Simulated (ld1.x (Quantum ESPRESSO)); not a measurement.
**Tb: generating and testing a PAW potential**

Task: generate the file, and judge it by its errors in other configurations, its logarithmic derivatives, its ghosts and its cutoff.

Method: ld1.x (Quantum ESPRESSO) 7.5, PBE, scalar-relativistic.

## Step 1: The design

The settings as typed:

| Quantity | Value |
| --- | --- |
| element | terbium (Tb, Z = 65) |
| type | PAW |
| frozen core | [Kr] 4d10 |
| valence charge | 19 |
| reference configuration | 4f9 5s2 5p6 5d0 6s1.75 6p0.25 |
| partial waves | 5s (bound): rcut 2.05, rcutus 2.80 bohr; 6s (bound): rcut 2.05, rcutus 2.80 bohr; 5p (bound): rcut 2.10, rcutus 2.40 bohr; 6p (bound): rcut 2.10, rcutus 2.40 bohr; 5d (bound, empty): rcut 2.80, rcutus 3.25 bohr; 5d channel at 2.75 Ry: rcut 2.80, rcutus 3.25 bohr; 4f (bound): rcut 1.10, rcutus 1.35 bohr; 4f channel at 2.75 Ry: rcut 1.10, rcutus 1.35 bohr |
| local potential | all-electron potential smoothed inside 1.25 bohr (lloc = -2) |
| core correction | not asked for |
| augmentation charge | BG, radius 0.80 bohr |

An earlier all-electron run gives the scale for the radii.

All-electron outer shells of the reference configuration (PBE, scalar-relativistic, ld1.x):

```
shell  level (eV)  outermost node (bohr)  outermost maximum (bohr)
   4p     -280.72                   0.28                      0.53
   4d     -147.28                   0.26                      0.55
   5s      -47.86                   0.64                      1.18
   5p      -25.20                   0.69                      1.35
   6s       -3.91                   1.60                      3.49
   4f       -3.39                      –                      0.56
   5d       -1.57                   0.78                      2.12
   6p       -1.34                   1.95                      4.83
```

## Step 2: Generating the potential

Tb.in reads:

```
 &input
   title='Tb', zed=65., rel=1, dft='PBE', iswitch=3,
   config='[Xe] 4f9 5d0 6s1.75 6p0.25',
   nld=4, rlderiv=3.55, eminld=-6.0, emaxld=5.0, deld=0.02
 /
 &inputp
   pseudotype=3, lpaw=.true., tm=.true., lloc=-2, rcloc=1.25,
   nlcc=.false.,
   which_augfun='BG', rmatch_augfun=0.80,
   file_pseudopw='Tb.UPF', file_wfcaegen='ae.wfc', file_wfcncgen='nc.wfc', file_beta='beta', file_chi='chi', file_wfcusgen='us.wfc'
 /
8
5S  1  0   2.00   0.00  2.05  2.80  0.0
6S  2  0   1.75   0.00  2.05  2.80  0.0
5P  2  1   6.00   0.00  2.10  2.40  0.0
6P  3  1   0.25   0.00  2.10  2.40  0.0
5D  3  2   0.00   0.00  2.80  3.25  0.0
5D  3  2   0.00   2.75  2.80  3.25  0.0
4F  4  3   9.00   0.00  1.10  1.35  0.0
4F  4  3   0.00   2.75  1.10  1.35  0.0
 &test
   configts(1)='4f9 5s2 5p6 5d0 6s1.75 6p0.25'
 /
```

The run is started by

```bash
$ ld1.x < Tb.in > Tb.out
```

Output in Tb.out (without the banner and most projector matrices):

```text
     Program LD1 v.7.5
     --------------------------- All-electron run ----------------------------

     Tb
     scalar relativistic calculation

     atomic number is 65.00
     dft =PBE   lsd =0 sic =0 latt =0  beta=0.20 tr2=1.0E-14
     Exchange-correlation= PBE
                           (   1   4   3   4   0   0   0)
     mesh =1263 r(mesh) =  99.54529 a.u. xmin = -7.00 dx = 0.01250
     1 Ry =  13.60569312 eV, c = 137.03599908

     n l     nl                  e(Ry)          e(Ha)          e(eV)
     1 0     1S 1( 2.00)     -3811.8325     -1905.9163    -51862.6236
     2 0     2S 1( 2.00)      -631.8974      -315.9487     -8597.4018
     2 1     2P 1( 6.00)      -561.4550      -280.7275     -7638.9847
     3 0     3S 1( 2.00)      -140.1713       -70.0857     -1907.1283
     3 1     3P 1( 6.00)      -118.4514       -59.2257     -1611.6140
     4 0     4S 1( 2.00)       -27.7820       -13.8910      -377.9931
     4 1     4P 1( 6.00)       -20.6329       -10.3164      -280.7249
     3 2     3D 1(10.00)       -90.1705       -45.0853     -1226.8326
     5 0     5S 1( 2.00)        -3.5175        -1.7588       -47.8586
     5 1     5P 1( 6.00)        -1.8523        -0.9261       -25.2013
     4 2     4D 1(10.00)       -10.8248        -5.4124      -147.2791
     4 3     4F 1( 9.00)        -0.2493        -0.1247        -3.3919
     5 2     5D 1( 0.00)        -0.1152        -0.0576        -1.5674
     6 0     6S 1( 1.75)        -0.2877        -0.1439        -3.9150
     6 1     6P 1( 0.25)        -0.0987        -0.0493        -1.3423

     final scf error:  5.2E-15 reached in  41 iterations

     Etot =  -23417.843191 Ry,  -11708.921595 Ha, -318615.988055 eV

     Ekin =   25206.932860 Ry,   12603.466430 Ha,  342957.793063 eV
     Encl =  -57230.633447 Ry,  -28615.316724 Ha, -778662.435916 eV
     Eh   =    9117.580627 Ry,    4558.790313 Ha,  124051.004029 eV
     Exc  =    -511.723230 Ry,    -255.861615 Ha,   -6962.349230 eV

     normalization and overlap integrals

     s(1S/1S) =  1.000000  <r> =   0.0215  <r2> =    0.0006  r(max) =   0.0136
     s(2S/2S) =  1.000000  <r> =   0.0915  <r2> =    0.0099  r(max) =   0.0772
     s(2P/2P) =  1.000000  <r> =   0.0809  <r2> =    0.0080  r(max) =   0.0632
     s(3S/3S) =  1.000000  <r> =   0.2393  <r2> =    0.0655  r(max) =   0.2205
     s(3P/3P) =  1.000000  <r> =   0.2381  <r2> =    0.0657  r(max) =   0.2150
     s(4S/4S) =  1.000000  <r> =   0.5414  <r2> =    0.3309  r(max) =   0.5031
     s(4P/4P) =  1.000000  <r> =   0.5736  <r2> =    0.3743  r(max) =   0.5289
     s(3D/3D) =  1.000000  <r> =   0.2165  <r2> =    0.0551  r(max) =   0.1761
     s(5S/5S) =  1.000000  <r> =   1.3266  <r2> =    1.9827  r(max) =   1.1772
     s(5P/5P) =  1.000000  <r> =   1.5725  <r2> =    2.8196  r(max) =   1.3507
     s(4D/4D) =  1.000000  <r> =   0.6238  <r2> =    0.4517  r(max) =   0.5491
     s(4F/4F) =  1.000000  <r> =   0.9089  <r2> =    1.1588  r(max) =   0.5561
     s(5D/5D) =  1.000000  <r> =   3.3766  <r2> =   14.6378  r(max) =   2.1183
     s(6S/6S) =  1.000000  <r> =   4.1375  <r2> =   19.5068  r(max) =   3.4925
     s(6P/6P) =  1.000000  <r> =   5.9291  <r2> =   40.6586  r(max) =   4.8337

     ------------------------ End of All-electron run ------------------------

     --------------------- Generating PAW atomic setup --------------------

      Generating local potential from pseudized AE potential:
      Matching radius rcloc =   1.2500
      Enforcing V''(0)=0 (lloc=-2)

      Local pseudo, rcloc= 1.253 Estimated cut-off energy=    20.07 Ry

      Computing core charge for PAW:

       r > 0.79 : true rho core
       r < 0.79 : rho core = a sin(br)/r    a=  46.22  b=   3.33

      Integrated core pseudo-charge :  14.76
      Wfc-us  5S rcutus= 2.789  Estimated cut-off energy=     7.54 Ry
      Wfc-us  6S rcutus= 2.789  Estimated cut-off energy=    15.35 Ry
      Wfc-us  5P rcutus= 2.400  Estimated cut-off energy=    14.70 Ry
      Wfc-us  6P rcutus= 2.400  Estimated cut-off energy=    26.82 Ry
      Wfc-us  5D rcutus= 3.240  Estimated cut-off energy=    10.82 Ry
      Wfc-us  5D rcutus= 3.240  Estimated cut-off energy=    11.48 Ry
      Wfc-us  4F rcutus= 1.351  Estimated cut-off energy=    86.92 Ry
      Wfc-us  4F rcutus= 1.351  Estimated cut-off energy=   148.83 Ry

     Required augmentation: BG   radius:    0.800000
     Message from routine us2paw:
     WARNING: using Bloechl style augmentation functions is not a good idea, as analytical overlap are not implemented in pwscf: use BESSEL or GAUSS instead.
     Message from routine us2paw:
     WARNING: using Bloechl style augmentation functions is not a good idea, as analytical overlap are not implemented in pwscf: use BESSEL or GAUSS instead.
     Message from routine us2paw:
     WARNING: using Bloechl style augmentation functions is not a good idea, as analytical overlap are not implemented in pwscf: use BESSEL or GAUSS instead.
     Message from routine us2paw:
     WARNING: using Bloechl style augmentation functions is not a good idea, as analytical overlap are not implemented in pwscf: use BESSEL or GAUSS instead.
     [... 1 repeated line left out ...]
     WARNING: using Bloechl style augmentation functions is not a good idea, as analytical overlap are not implemented in pwscf: use BESSEL or GAUSS instead.
     [... 1 repeated line left out ...]
     WARNING: using Bloechl style augmentation functions is not a good idea, as analytical overlap are not implemented in pwscf: use BESSEL or GAUSS instead.
     [... 1 repeated line left out ...]
     WARNING: using Bloechl style augmentation functions is not a good idea, as analytical overlap are not implemented in pwscf: use BESSEL or GAUSS instead.
     [... 1 repeated line left out ...]
     WARNING: using Bloechl style augmentation functions is not a good idea, as analytical overlap are not implemented in pwscf: use BESSEL or GAUSS instead.
     [... 1 repeated line left out ...]
     WARNING: using Bloechl style augmentation functions is not a good idea, as analytical overlap are not implemented in pwscf: use BESSEL or GAUSS instead.
     [... 1 repeated line left out ...]
     WARNING: using Bloechl style augmentation functions is not a good idea, as analytical overlap are not implemented in pwscf: use BESSEL or GAUSS instead.
     [... 1 repeated line left out ...]
     WARNING: using Bloechl style augmentation functions is not a good idea, as analytical overlap are not implemented in pwscf: use BESSEL or GAUSS instead.
     [... 1 repeated line left out ...]
     WARNING: using Bloechl style augmentation functions is not a good idea, as analytical overlap are not implemented in pwscf: use BESSEL or GAUSS instead.
     [... 1 repeated line left out ...]
     WARNING: using Bloechl style augmentation functions is not a good idea, as analytical overlap are not implemented in pwscf: use BESSEL or GAUSS instead.
     [... 1 repeated line left out ...]
     WARNING: using Bloechl style augmentation functions is not a good idea, as analytical overlap are not implemented in pwscf: use BESSEL or GAUSS instead.
     [... 1 repeated line left out ...]
     WARNING: using Bloechl style augmentation functions is not a good idea, as analytical overlap are not implemented in pwscf: use BESSEL or GAUSS instead.
     [... 1 repeated line left out ...]
     WARNING: using Bloechl style augmentation functions is not a good idea, as analytical overlap are not implemented in pwscf: use BESSEL or GAUSS instead.
     [... 1 repeated line left out ...]
     WARNING: using Bloechl style augmentation functions is not a good idea, as analytical overlap are not implemented in pwscf: use BESSEL or GAUSS instead.
     [... 1 repeated line left out ...]
     WARNING: using Bloechl style augmentation functions is not a good idea, as analytical overlap are not implemented in pwscf: use BESSEL or GAUSS instead.
     [... 1 repeated line left out ...]
     WARNING: using Bloechl style augmentation functions is not a good idea, as analytical overlap are not implemented in pwscf: use BESSEL or GAUSS instead.
     [... 1 repeated line left out ...]
     WARNING: using Bloechl style augmentation functions is not a good idea, as analytical overlap are not implemented in pwscf: use BESSEL or GAUSS instead.
     [... 1 repeated line left out ...]
     WARNING: using Bloechl style augmentation functions is not a good idea, as analytical overlap are not implemented in pwscf: use BESSEL or GAUSS instead.
     [... 1 repeated line left out ...]
     WARNING: using Bloechl style augmentation functions is not a good idea, as analytical overlap are not implemented in pwscf: use BESSEL or GAUSS instead.
     [... 1 repeated line left out ...]
     WARNING: using Bloechl style augmentation functions is not a good idea, as analytical overlap are not implemented in pwscf: use BESSEL or GAUSS instead.
     [... 1 repeated line left out ...]
     WARNING: using Bloechl style augmentation functions is not a good idea, as analytical overlap are not implemented in pwscf: use BESSEL or GAUSS instead.
     [... 1 repeated line left out ...]
     WARNING: using Bloechl style augmentation functions is not a good idea, as analytical overlap are not implemented in pwscf: use BESSEL or GAUSS instead.
     [... 1 repeated line left out ...]
     WARNING: using Bloechl style augmentation functions is not a good idea, as analytical overlap are not implemented in pwscf: use BESSEL or GAUSS instead.
     [... 1 repeated line left out ...]
     WARNING: using Bloechl style augmentation functions is not a good idea, as analytical overlap are not implemented in pwscf: use BESSEL or GAUSS instead.
     [... 1 repeated line left out ...]
     WARNING: using Bloechl style augmentation functions is not a good idea, as analytical overlap are not implemented in pwscf: use BESSEL or GAUSS instead.
     [... 1 repeated line left out ...]
     WARNING: using Bloechl style augmentation functions is not a good idea, as analytical overlap are not implemented in pwscf: use BESSEL or GAUSS instead.
     Gaussians generated with zeta:    51.660156

     Estimated PAW energy = -728.420901 Ryd

     The PAW screened D coefficients
     1.63911     4.91856     0.00000     0.00000     0.00000     0.00000
     0.00000     0.00000
     4.91856     5.53278     0.00000     0.00000     0.00000     0.00000
     0.00000     0.00000
     0.00000     0.00000     1.33055     0.90590     0.00000     0.00000
     0.00000     0.00000
     0.00000     0.00000     0.90590     0.36943     0.00000     0.00000
     0.00000     0.00000
     0.00000     0.00000     0.00000     0.00000     0.00738     0.06726
     0.00000     0.00000
     0.00000     0.00000     0.00000     0.00000     0.06726     0.39577
     0.00000     0.00000
     0.00000     0.00000     0.00000     0.00000     0.00000     0.00000
    -2.50291    -3.06194
     0.00000     0.00000     0.00000     0.00000     0.00000     0.00000
    -3.06194   -11.57676

     The PAW descreened D coefficients (US)
    19.71152   -17.07524     0.00000     0.00000     0.00000     0.00000
     0.00000     0.00000
   -17.07524   -22.51708     0.00000     0.00000     0.00000     0.00000
     0.00000     0.00000
     0.00000     0.00000     5.14664    -4.22643     0.00000     0.00000
     0.00000     0.00000
     0.00000     0.00000    -4.22643    -2.89498     0.00000     0.00000
     0.00000     0.00000
     0.00000     0.00000     0.00000     0.00000     8.02788    10.28414
     0.00000     0.00000
     0.00000     0.00000     0.00000     0.00000    10.28414     6.33237
     0.00000     0.00000
     0.00000     0.00000     0.00000     0.00000     0.00000     0.00000
    26.85199     4.63095
     0.00000     0.00000     0.00000     0.00000     0.00000     0.00000
     4.63095   -21.94024

     ------------------- End of pseudopotential generation -------------------

     [... the all-electron block is printed once more ...]


     Computing logarithmic derivative in   3.55865
     Computing logarithmic derivative in   3.55865
     Computing the partial wave expansion
     R is outside the sphere for l=    0 j= 0.00
     R is outside the sphere for l=    0 j= 0.00
     R is outside the sphere for l=    1 j= 0.00
     R is outside the sphere for l=    1 j= 0.00
     R is outside the sphere for l=    2 j= 0.00
     R is outside the sphere for l=    2 j= 0.00
     R is outside the sphere for l=    3 j= 0.00
     R is outside the sphere for l=    3 j= 0.00

     ---------------------- Testing the pseudopotential ----------------------

     Tb
     scalar relativistic calculation

     atomic number is 65.00   valence charge is 19.00
     dft = SLA  PW   PBX  PBC   lsd =0 sic =0 latt =0  beta=0.20 tr2=1.0E-14
     mesh =1263 r(mesh) =  99.54529 xmin = -7.00 dx = 0.01250

     n l     nl             e AE (Ry)        e PS (Ry)    De AE-PS (Ry)
     4 3     4F   1( 9.00)       -0.24930       -0.24943        0.00013
     1 0     5S   1( 2.00)       -3.51754       -3.51764        0.00010
     2 1     5P   1( 6.00)       -1.85226       -1.85235        0.00009
     3 2     5D   1( 0.00)       -0.11520       -0.11525        0.00005
     2 0     6S   1( 1.75)       -0.28775       -0.28777        0.00002
     3 1     6P   1( 0.25)       -0.09865       -0.09868        0.00002

     eps = 8.1E-15  iter = 16

     Etot =  -23417.843191 Ry,  -11708.921595 Ha, -318615.988055 eV
     Etotps =  -728.420903 Ry,    -364.210451 Ha,   -9910.671269 eV

     Ekin =     492.743556 Ry,     246.371778 Ha,    6704.117613 eV
     Encl =    -953.378039 Ry,    -476.689019 Ha,  -12971.369025 eV
     Ehrt =     243.936634 Ry,     121.968317 Ha,    3318.926981 eV
     Ecxc =    -511.723054 Ry,    -255.861527 Ha,   -6962.346838 eV

     ---------------------- End of pseudopotential test ----------------------
```

Wall time 3.3 s (1 thread of Neoverse-V2, shared host). This counts the later configuration tests of the new file too.

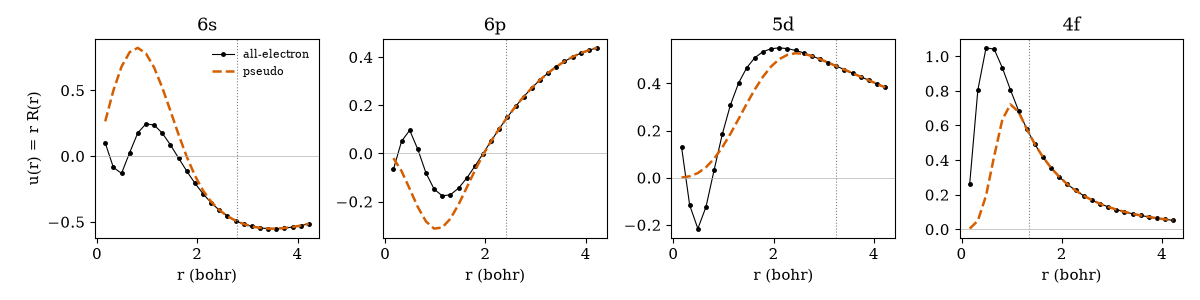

All-electron and pseudo partial waves (6s, 6p, 5d, 4f), with the matching radii dotted. The curves join 26 sampled radii, too few to resolve the innermost nodes.

(Continued in part 2 of 2.)
